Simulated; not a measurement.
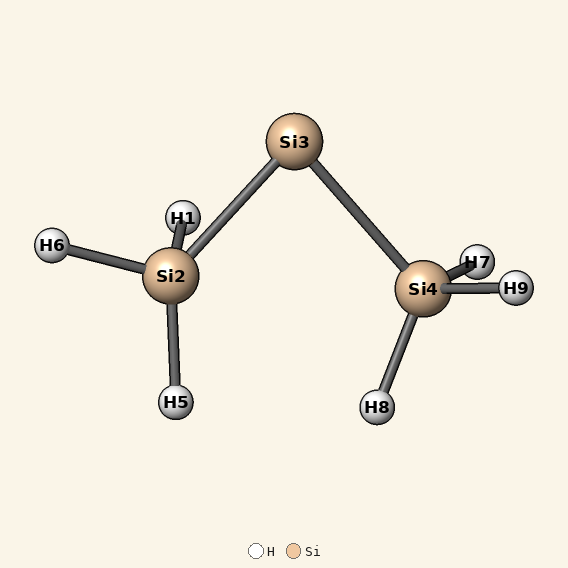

Harmonic vibrations computed with RKS PBE0-D4/def2-TZVP at a stationary point of the same level.

Question: Minimum or transition state?

Answer: A minimum: no imaginary frequency, and the lowest mode lies at 108 cm⁻¹.

Question: List the wavenumbers.

Answer: 21 modes: 108, 157, 315, 394, 473, 492, 502, 544, 584, 702, 872, 928, 947, 952, 1020, 1605, 2184, 2192, 2198, 2202, 2209 cm⁻¹.

Time and hardware: the PBE0-D4/def2-TZVP vibrational analysis behind this (9 atoms in its input) took 1.9 min of wall time on 2 threads of Arm Neoverse V1. The host was shared, so the time is rough. The program was a development build.
